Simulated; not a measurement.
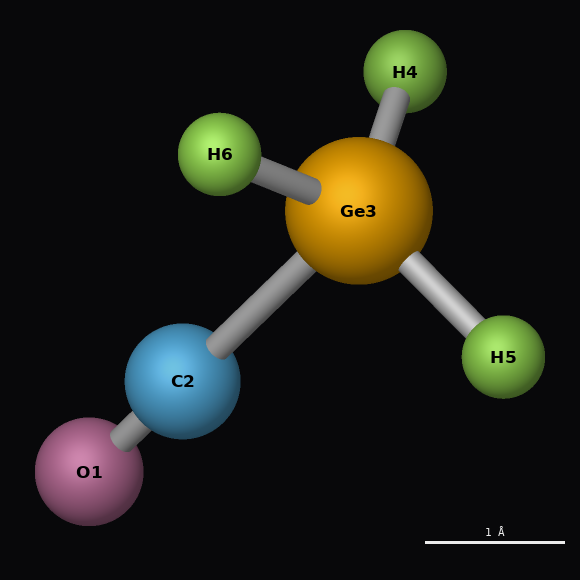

Atoms carry their numbers in the input. Charge +1, singlet. The computed structure is the end point of a PBE0-D4/def2-TZVP optimisation. No frequency run is at hand to confirm it as a minimum.

List the bonds and their lengths.

```tsv
bond	length (Å)
O1–C2	1.109
C2–Ge3	2.094
Ge3–H4	1.521
Ge3–H5	1.521
Ge3–H6	1.521
```

Cost: the PBE0-D4/def2-TZVP run behind this (6 atoms in its input) needed 12 s (wall time) on 2 threads of Arm Neoverse V2. The host was shared, and the program was a development build.
